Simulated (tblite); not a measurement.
Geometry relaxation of CH2F3Si (part 1 of 2)

- system: CH2F3Si, multiplicity 2
- method: GFN1-xTB, U-SCC (tblite 0.8.0)

The geometry comes from this level: GFN2-xTB.

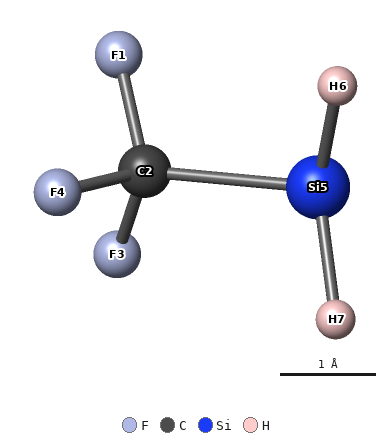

Figure 1. The structure as given in the input (ball-and-stick view, seen at a tilt; atoms are numbered from 1 in the order of the input). Bond lengths as drawn: C–F 1.35 Å, C–Si 1.95 Å and H–Si 1.45 Å.

The input (calc.py)
```python
import json
import numpy as np
from tblite.interface import Calculator
from tblite.interface import symbols_to_numbers
from scipy.optimize import minimize

symbols = list(map(str, np.loadtxt("molecule.xyz", skiprows=2, usecols=0, dtype=str, ndmin=1)))
numbers = np.array(symbols_to_numbers(symbols))
positions = np.loadtxt("molecule.xyz", skiprows=2, usecols=(1, 2, 3), ndmin=2) / 0.52917721

tb = Calculator("GFN1-xTB", numbers, positions, charge=0, uhf=1)
tb.set("verbosity", 0)
tb.set("accuracy", 0.01)
tb.add("spin-polarization", 1.0)
last, frames, energies, grads = [None], [], [], []

def fun(x):
    tb.update(x.reshape(-1, 3))
    last[0] = tb.singlepoint(last[0])
    return float(last[0].get('energy')), last[0].get('gradient').ravel()

def show(x):
    e, g = fun(x)
    frames.append(x.reshape(-1, 3).tolist())
    energies.append(e)
    grads.append(g.reshape(-1, 3).tolist())
    print(f"{len(energies) - 1:4d} {e:16.9f} {np.abs(g).max():12.3e} {np.linalg.norm(g):12.3e}")

print("step      energy/Eh       max grad     grad norm")
show(positions.ravel())
opt = minimize(fun, positions.ravel(), jac=True, method="BFGS", callback=show, options={"gtol": 3e-05, "maxiter": 500})
print("converged:", opt.success, "-", opt.message)
fun(opt.x)
sp = last[0]
final = opt.x.reshape(-1, 3)
print("final geometry (angstrom)")
for s, p in zip(symbols, final * 0.529177210903):
    print(f"{s:<2} {p[0]:12.6f} {p[1]:12.6f} {p[2]:12.6f}")
print(f"total energy: {sp.get('energy') * 27.211386:.8f} eV")
eps = np.atleast_2d(sp.get("orbital-energies")) * 27.211386
occ = np.atleast_2d(sp.get("orbital-occupations"))
filled = occ.sum(axis=0) if eps.shape[0] == 1 else occ[0]
homo = np.nonzero(filled > 0.5)[0].max()
print("  MO   occupation   energy/eV")
for i in range(max(0, homo - 4), min(eps.shape[1], homo + 5)):
    print(f"{i + 1:4d} {filled[i]:10.4f} {eps[0, i]:12.4f}")
mu = sp.get("dipole") * 2.541746
print(f"|mu|: {np.linalg.norm(mu):.4f} D, components " + " ".join(f"{c:.4f}" for c in mu))
q = sp.get("charges")
print("Charges:", " ".join(f"{s}{i + 1}={c:+.4f}" for i, (s, c) in enumerate(zip(symbols, q))))
out = {k: np.asarray(sp.get(k)).tolist() for k in ("energy", "gradient", "charges", "dipole", "orbital-energies", "orbital-occupations")}
out.update(symbols=symbols, positions=(positions * 0.529177210903).tolist(), final=final.tolist(), frames=frames, step_energies=energies, grads=grads, success=bool(opt.success))
json.dump(out, open("results.json", "w"))
```

File molecule.xyz
```
7

F     -0.073890    -0.850540     1.621940
C      0.260790    -0.618040     0.337530
F      0.161650    -1.799000    -0.304200
F      1.581380    -0.315140     0.349840
Si    -0.809920     0.784240    -0.485590
H     -0.695770     1.956380     0.365760
H     -0.424240     0.842100    -1.885270
```

Command:
```bash
python calc.py
```

Log
```
step      energy/Eh       max grad     grad norm
   0    -20.390902341    2.059e-02    3.058e-02
   1    -20.391767732    1.837e-02    2.623e-02
   2    -20.393229795    1.324e-02    1.881e-02
   3    -20.394666050    1.100e-02    1.704e-02
   4    -20.394917770    1.038e-02    1.594e-02
   5    -20.395375593    8.531e-03    1.293e-02
   6    -20.396050711    4.102e-03    6.736e-03
   7    -20.396254471    2.130e-03    4.637e-03
   8    -20.396274980    2.020e-03    4.096e-03
   9    -20.396310079    1.461e-03    3.003e-03
  10    -20.396347905    8.586e-04    1.738e-03
  11    -20.396350822    6.294e-04    1.495e-03
  12    -20.396355636    6.774e-04    1.369e-03
  13    -20.396362772    1.110e-03    2.006e-03
  14    -20.396370695    1.701e-03    2.679e-03
  15    -20.396382473    2.016e-03    2.898e-03
  16    -20.396393275    1.612e-03    2.127e-03
  17    -20.396398745    7.853e-04    1.251e-03
  18    -20.396401203    7.187e-04    1.176e-03
  19    -20.396403823    9.145e-04    1.376e-03
  20    -20.396407875    8.508e-04    1.598e-03
  21    -20.396413239    1.038e-03    1.727e-03
  22    -20.396418822    1.099e-03    1.885e-03
  23    -20.396426862    1.018e-03    2.441e-03
  24    -20.396440253    1.820e-03    3.483e-03
  25    -20.396463585    2.676e-03    4.989e-03
  26    -20.396503762    4.116e-03    7.305e-03
  27    -20.396563888    7.173e-03    1.118e-02
  28    -20.396653624    9.830e-03    1.456e-02
  29    -20.396803135    9.958e-03    1.440e-02
  30    -20.397033794    7.668e-03    1.096e-02
  31    -20.397219467    3.159e-03    6.032e-03
  32    -20.397246645    3.584e-03    4.920e-03
  33    -20.397289989    2.829e-03    4.333e-03
  34    -20.397327567    1.323e-03    2.523e-03
  35    -20.397334858    6.147e-04    1.127e-03
  36    -20.397336976    1.332e-04    2.696e-04
  37    -20.397337109    8.441e-05    1.806e-04
  38    -20.397337149    4.738e-05    1.026e-04
  39    -20.397337165    3.146e-05    7.520e-05
  40    -20.397337177    3.574e-05    8.707e-05
  41    -20.397337195    5.148e-05    1.093e-04
  42    -20.397337224    5.636e-05    1.295e-04
  43    -20.397337268    5.884e-05    1.449e-04
  44    -20.397337323    7.548e-05    1.609e-04
  45    -20.397337374    8.741e-05    1.762e-04
  46    -20.397337444    8.279e-05    1.952e-04
  47    -20.397337524    9.799e-05    1.929e-04
  48    -20.397337600    7.734e-05    1.407e-04
  49    -20.397337637    3.133e-05    6.437e-05
  50    -20.397337645    1.522e-05    3.110e-05
converged: True - Optimization terminated successfully.
final geometry (angstrom)
F     -0.001784    -0.916782     1.661254
C      0.095029    -0.679016     0.347966
F      0.231895    -1.861618    -0.263477
F      1.293208    -0.012033     0.165704
Si    -0.939812     0.747942    -0.482755
H     -0.465750     1.880177     0.331954
H     -0.212788     0.841330    -1.760635
total energy: -555.03982802 eV
  MO   occupation   energy/eV
  12     1.0000     -15.0882
  13     1.0000     -15.0433
  14     1.0000     -13.6587
  15     1.0000     -12.9580
  16     1.0000     -10.3122
  17     0.0000      -6.6965
  18     0.0000      -6.4937
  19     0.0000      -4.7660
  20     0.0000      -4.1399
|mu|: 3.0683 D, components -2.4885 1.4738 -1.0245
Charges: F1=-0.2462 C2=+0.5501 F3=-0.2462 F4=-0.2420 Si5=+0.2654 H6=-0.0405 H7=-0.0406
```

Trajectory as extended XYZ (Å, eV, eV/Å), 51 frames, from step=0 to step=50
```
7
Properties=species:S:1:pos:R:3:forces:R:3 step=0 energy=-554.86472
F    -0.0739   -0.8505    1.6219   -0.1247   0.0805   0.0592
C     0.2608   -0.6180    0.3375    0.3001   0.0485   0.0096
F     0.1616   -1.7990   -0.3042   -0.1027  -0.0062  -0.1212
F     1.5814   -0.3151    0.3498    0.1276   0.0798  -0.0237
Si   -0.8099    0.7842   -0.4856   -1.0589  -0.7606   0.2515
H    -0.6958    1.9564    0.3658    0.4246   0.2956  -0.0531
H    -0.4242    0.8421   -1.8853    0.4340   0.2625  -0.1224
7
Properties=species:S:1:pos:R:3:forces:R:3 step=1 energy=-554.88827
F    -0.0752   -0.8497    1.6225   -0.0903   0.0785   0.0230
C     0.2639   -0.6175    0.3376    0.2272   0.0343   0.0094
F     0.1606   -1.7991   -0.3054   -0.0764   0.0227  -0.0923
F     1.5827   -0.3143    0.3496    0.1234   0.0565  -0.0128
Si   -0.8208    0.7764   -0.4830   -0.9448  -0.6224   0.1956
H    -0.6914    1.9594    0.3652    0.3875   0.1847  -0.1227
H    -0.4198    0.8448   -1.8865    0.3734   0.2458  -0.0002
7
Properties=species:S:1:pos:R:3:forces:R:3 step=2 energy=-554.92805
F    -0.0776   -0.8477    1.6232   -0.0279   0.0680  -0.0249
C     0.2699   -0.6166    0.3379    0.0870   0.0398  -0.0084
F     0.1586   -1.7985   -0.3079   -0.0258   0.0579  -0.0446
F     1.5859   -0.3128    0.3493    0.0997   0.0114   0.0064
Si   -0.8455    0.7601   -0.4778   -0.6806  -0.3647   0.0982
H    -0.6813    1.9644    0.3622    0.3010  -0.0185  -0.2407
H    -0.4100    0.8512   -1.8868    0.2466   0.2062   0.2139
7
Properties=species:S:1:pos:R:3:forces:R:3 step=3 energy=-554.96713
F    -0.0820   -0.8427    1.6236    0.0856   0.0395  -0.0890
C     0.2814   -0.6140    0.3379   -0.1871   0.0816  -0.0603
F     0.1548   -1.7961   -0.3129    0.0698   0.0999   0.0368
F     1.5935   -0.3102    0.3489    0.0185  -0.0685   0.0356
Si   -0.9019    0.7250   -0.4672   -0.0367   0.1309  -0.0712
H    -0.6576    1.9714    0.3508    0.0843  -0.3842  -0.4173
H    -0.3883    0.8667   -1.8811   -0.0344   0.1009   0.5655
7
Properties=species:S:1:pos:R:3:forces:R:3 step=4 energy=-554.97398
F    -0.0817   -0.8418    1.6229    0.0762   0.0387  -0.0768
C     0.2809   -0.6129    0.3373   -0.1499   0.0765  -0.0541
F     0.1550   -1.7951   -0.3131    0.0629   0.0897   0.0288
F     1.5944   -0.3106    0.3492   -0.0178  -0.0620   0.0280
Si   -0.9077    0.7226   -0.4667    0.0046   0.1287  -0.0649
H    -0.6544    1.9687    0.3459    0.0680  -0.3649  -0.3946
H    -0.3864    0.8691   -1.8754   -0.0440   0.0934   0.5336
7
Properties=species:S:1:pos:R:3:forces:R:3 step=5 energy=-554.98644
F    -0.0808   -0.8403    1.6214    0.0508   0.0381  -0.0488
C     0.2795   -0.6107    0.3361   -0.0856   0.0591  -0.0389
F     0.1558   -1.7929   -0.3133    0.0435   0.0662   0.0083
F     1.5951   -0.3115    0.3497   -0.0567  -0.0391   0.0120
Si   -0.9158    0.7199   -0.4664    0.0370   0.0846  -0.0385
H    -0.6495    1.9621    0.3360    0.0520  -0.2949  -0.3329
H    -0.3842    0.8734   -1.8635   -0.0409   0.0861   0.4387
7
Properties=species:S:1:pos:R:3:forces:R:3 step=6 energy=-555.00481
F    -0.0790   -0.8367    1.6186   -0.0011   0.0340   0.0077
C     0.2770   -0.6058    0.3334    0.0056   0.0120  -0.0060
F     0.1573   -1.7883   -0.3141    0.0034   0.0161  -0.0311
F     1.5953   -0.3132    0.3506   -0.0921   0.0169  -0.0198
Si   -0.9324    0.7137   -0.4654    0.0831  -0.0253   0.0226
H    -0.6389    1.9473    0.3134    0.0241  -0.1245  -0.1843
H    -0.3795    0.8831   -1.8365   -0.0230   0.0708   0.2109
7
Properties=species:S:1:pos:R:3:forces:R:3 step=7 energy=-555.01036
F    -0.0779   -0.8332    1.6166   -0.0357   0.0242   0.0444
C     0.2758   -0.6018    0.3313    0.0339  -0.0357   0.0207
F     0.1583   -1.7845   -0.3155   -0.0243  -0.0218  -0.0517
F     1.5945   -0.3141    0.3509   -0.0803   0.0641  -0.0415
Si   -0.9462    0.7069   -0.4637    0.1095  -0.1077   0.0674
H    -0.6293    1.9345    0.2929    0.0016   0.0235  -0.0497
H    -0.3752    0.8922   -1.8126   -0.0048   0.0535   0.0103
7
Properties=species:S:1:pos:R:3:forces:R:3 step=8 energy=-555.01092
F    -0.0782   -0.8327    1.6170   -0.0300   0.0176   0.0375
C     0.2760   -0.6019    0.3314    0.0128  -0.0402   0.0209
F     0.1581   -1.7845   -0.3161   -0.0208  -0.0204  -0.0417
F     1.5937   -0.3135    0.3505   -0.0588   0.0625  -0.0381
Si   -0.9463    0.7051   -0.4628    0.1039  -0.0944   0.0599
H    -0.6285    1.9340    0.2909   -0.0012   0.0263  -0.0417
H    -0.3748    0.8935   -1.8108   -0.0059   0.0486   0.0031
7
Properties=species:S:1:pos:R:3:forces:R:3 step=9 energy=-555.01187
F    -0.0788   -0.8320    1.6178   -0.0176   0.0039   0.0231
C     0.2762   -0.6026    0.3317   -0.0140  -0.0427   0.0197
F     0.1577   -1.7847   -0.3173   -0.0127  -0.0171  -0.0204
F     1.5921   -0.3120    0.3495   -0.0257   0.0537  -0.0298
Si   -0.9445    0.7023   -0.4612    0.0751  -0.0663   0.0420
H    -0.6279    1.9336    0.2884   -0.0011   0.0272  -0.0316
H    -0.3748    0.8954   -1.8089   -0.0040   0.0412  -0.0030
7
Properties=species:S:1:pos:R:3:forces:R:3 step=10 energy=-555.01290
F    -0.0804   -0.8308    1.6197    0.0112  -0.0292  -0.0043
C     0.2760   -0.6050    0.3329   -0.0442  -0.0349   0.0131
F     0.1567   -1.7856   -0.3196    0.0068  -0.0142   0.0268
F     1.5888   -0.3081    0.3472    0.0236   0.0256  -0.0099
Si   -0.9391    0.6962   -0.4575   -0.0005   0.0071  -0.0043
H    -0.6271    1.9338    0.2834    0.0018   0.0213  -0.0144
H    -0.3749    0.8994   -1.8059    0.0011   0.0242  -0.0071
7
Properties=species:S:1:pos:R:3:forces:R:3 step=11 energy=-555.01298
F    -0.0804   -0.8310    1.6198    0.0129  -0.0324  -0.0016
C     0.2756   -0.6056    0.3332   -0.0289  -0.0245   0.0094
F     0.1566   -1.7859   -0.3196    0.0087  -0.0177   0.0283
F     1.5887   -0.3075    0.3469    0.0105   0.0191  -0.0082
Si   -0.9384    0.6959   -0.4573   -0.0084   0.0143  -0.0087
H    -0.6272    1.9341    0.2830    0.0030   0.0187  -0.0141
H    -0.3750    0.8999   -1.8060    0.0022   0.0225  -0.0050
7
Properties=species:S:1:pos:R:3:forces:R:3 step=12 energy=-555.01311
F    -0.0802   -0.8318    1.6200    0.0141  -0.0348   0.0057
C     0.2748   -0.6067    0.3336   -0.0017  -0.0060   0.0027
F     0.1567   -1.7865   -0.3191    0.0110  -0.0239   0.0265
F     1.5886   -0.3065    0.3464   -0.0162   0.0094  -0.0067
Si   -0.9376    0.6958   -0.4571   -0.0153   0.0214  -0.0126
H    -0.6272    1.9348    0.2824    0.0045   0.0142  -0.0139
H    -0.3750    0.9008   -1.8062    0.0035   0.0198  -0.0018
7
Properties=species:S:1:pos:R:3:forces:R:3 step=13 energy=-555.01330
F    -0.0797   -0.8337    1.6205    0.0156  -0.0350   0.0178
C     0.2733   -0.6085    0.3344    0.0361   0.0215  -0.0075
F     0.1571   -1.7880   -0.3177    0.0148  -0.0321   0.0205
F     1.5881   -0.3046    0.3454   -0.0571  -0.0049  -0.0046
Si   -0.9367    0.6958   -0.4571   -0.0221   0.0285  -0.0162
H    -0.6271    1.9363    0.2810    0.0068   0.0074  -0.0121
H    -0.3751    0.9028   -1.8064    0.0059   0.0145   0.0021
7
Properties=species:S:1:pos:R:3:forces:R:3 step=14 energy=-555.01352
F    -0.0788   -0.8366    1.6212    0.0171  -0.0297   0.0268
C     0.2718   -0.6106    0.3353    0.0590   0.0408  -0.0151
F     0.1578   -1.7902   -0.3158    0.0185  -0.0349   0.0117
F     1.5870   -0.3023    0.3441   -0.0875  -0.0156  -0.0029
Si   -0.9361    0.6960   -0.4571   -0.0247   0.0304  -0.0166
H    -0.6267    1.9380    0.2788    0.0090   0.0013  -0.0079
H    -0.3749    0.9056   -1.8064    0.0085   0.0078   0.0040
7
Properties=species:S:1:pos:R:3:forces:R:3 step=15 energy=-555.01384
F    -0.0772   -0.8414    1.6225    0.0186  -0.0149   0.0313
C     0.2699   -0.6133    0.3364    0.0615   0.0481  -0.0187
F     0.1591   -1.7939   -0.3126    0.0223  -0.0289  -0.0021
F     1.5845   -0.2989    0.3421   -0.1037  -0.0219  -0.0018
Si   -0.9360    0.6968   -0.4575   -0.0225   0.0253  -0.0131
H    -0.6259    1.9406    0.2752    0.0115  -0.0052   0.0005
H    -0.3744    0.9101   -1.8061    0.0123  -0.0025   0.0040
7
Properties=species:S:1:pos:R:3:forces:R:3 step=16 energy=-555.01414
F    -0.0752   -0.8461    1.6241    0.0182   0.0049   0.0247
C     0.2684   -0.6155    0.3373    0.0285   0.0302  -0.0129
F     0.1608   -1.7977   -0.3094    0.0226  -0.0126  -0.0144
F     1.5811   -0.2960    0.3402   -0.0829  -0.0150  -0.0028
Si   -0.9366    0.6979   -0.4581   -0.0144   0.0129  -0.0061
H    -0.6247    1.9430    0.2715    0.0129  -0.0085   0.0102
H    -0.3737    0.9145   -1.8056    0.0151  -0.0120   0.0012
7
Properties=species:S:1:pos:R:3:forces:R:3 step=17 energy=-555.01428
F    -0.0740   -0.8481    1.6250    0.0150   0.0158   0.0133
C     0.2679   -0.6159    0.3375   -0.0144   0.0025  -0.0031
F     0.1619   -1.7995   -0.3081    0.0182   0.0014  -0.0174
F     1.5787   -0.2950    0.3394   -0.0404   0.0010  -0.0055
Si   -0.9375    0.6986   -0.4586   -0.0065   0.0024  -0.0009
H    -0.6239    1.9438    0.2700    0.0127  -0.0077   0.0149
H    -0.3731    0.9162   -1.8052    0.0154  -0.0154  -0.0013
7
Properties=species:S:1:pos:R:3:forces:R:3 step=18 energy=-555.01435
F    -0.0734   -0.8482    1.6254    0.0106   0.0165   0.0056
C     0.2678   -0.6157    0.3373   -0.0370  -0.0137   0.0029
F     0.1625   -1.7998   -0.3082    0.0126   0.0067  -0.0147
F     1.5774   -0.2950    0.3393   -0.0102   0.0138  -0.0082
Si   -0.9381    0.6989   -0.4588   -0.0027  -0.0014   0.0005
H    -0.6235    1.9437    0.2700    0.0121  -0.0066   0.0155
H    -0.3726    0.9162   -1.8050    0.0146  -0.0154  -0.0016
7
Properties=species:S:1:pos:R:3:forces:R:3 step=19 energy=-555.01442
F    -0.0728   -0.8481    1.6258    0.0042   0.0128  -0.0011
C     0.2671   -0.6157    0.3372   -0.0470  -0.0235   0.0070
F     0.1632   -1.8000   -0.3085    0.0047   0.0086  -0.0094
F     1.5760   -0.2948    0.3390    0.0132   0.0263  -0.0115
Si   -0.9385    0.6992   -0.4589   -0.0001  -0.0022   0.0002
H    -0.6230    1.9435    0.2702    0.0115  -0.0067   0.0151
H    -0.3720    0.9159   -1.8049    0.0135  -0.0152  -0.0004
7
Properties=species:S:1:pos:R:3:forces:R:3 step=20 energy=-555.01453
F    -0.0716   -0.8481    1.6268   -0.0060   0.0039  -0.0084
C     0.2655   -0.6163    0.3373   -0.0437  -0.0267   0.0092
F     0.1645   -1.8006   -0.3088   -0.0076   0.0077  -0.0001
F     1.5736   -0.2937    0.3382    0.0321   0.0409  -0.0164
Si   -0.9391    0.6996   -0.4592    0.0018  -0.0006  -0.0014
H    -0.6219    1.9434    0.2705    0.0112  -0.0091   0.0140
H    -0.3709    0.9157   -1.8048    0.0122  -0.0161   0.0031
7
Properties=species:S:1:pos:R:3:forces:R:3 step=21 energy=-555.01468
F    -0.0698   -0.8489    1.6284   -0.0187  -0.0101  -0.0154
C     0.2622   -0.6180    0.3378   -0.0206  -0.0169   0.0070
F     0.1664   -1.8020   -0.3088   -0.0227   0.0036   0.0126
F     1.5697   -0.2909    0.3363    0.0362   0.0534  -0.0220
Si   -0.9396    0.7004   -0.4596    0.0029   0.0033  -0.0040
H    -0.6201    1.9436    0.2707    0.0114  -0.0146   0.0130
H    -0.3690    0.9158   -1.8047    0.0114  -0.0187   0.0088
7
Properties=species:S:1:pos:R:3:forces:R:3 step=22 energy=-555.01483
F    -0.0679   -0.8504    1.6301   -0.0272  -0.0231  -0.0194
C     0.2584   -0.6203    0.3385    0.0126   0.0043  -0.0002
F     0.1683   -1.8040   -0.3084   -0.0330  -0.0014   0.0239
F     1.5656   -0.2867    0.3337    0.0205   0.0565  -0.0254
Si   -0.9399    0.7012   -0.4600    0.0028   0.0066  -0.0053
H    -0.6179    1.9439    0.2706    0.0123  -0.0208   0.0128
H    -0.3667    0.9163   -1.8045    0.0118  -0.0222   0.0137
7
Properties=species:S:1:pos:R:3:forces:R:3 step=23 energy=-555.01505
F    -0.0655   -0.8529    1.6322   -0.0316  -0.0359  -0.0229
C     0.2533   -0.6234    0.3396    0.0524   0.0362  -0.0121
F     0.1706   -1.8069   -0.3073   -0.0393  -0.0060   0.0356
F     1.5599   -0.2800    0.3296   -0.0117   0.0515  -0.0267
Si   -0.9403    0.7024   -0.4607    0.0028   0.0079  -0.0045
H    -0.6146    1.9442    0.2705    0.0139  -0.0274   0.0134
H    -0.3634    0.9167   -1.8039    0.0135  -0.0264   0.0174
7
Properties=species:S:1:pos:R:3:forces:R:3 step=24 energy=-555.01541
F    -0.0625   -0.8569    1.6351   -0.0315  -0.0479  -0.0286
C     0.2460   -0.6277    0.3409    0.0936   0.0750  -0.0276
F     0.1735   -1.8111   -0.3054   -0.0414  -0.0077   0.0490
F     1.5513   -0.2691    0.3232   -0.0568   0.0391  -0.0260
Si   -0.9410    0.7043   -0.4618    0.0042   0.0057  -0.0007
H    -0.6093    1.9439    0.2708    0.0158  -0.0336   0.0146
H    -0.3579    0.9166   -1.8027    0.0161  -0.0306   0.0194
```

Timing: the tblite run behind this (7 atoms in its input) took 1.5 s on one thread of Intel Xeon at 2.7 GHz. The host was shared, so the time is rough.
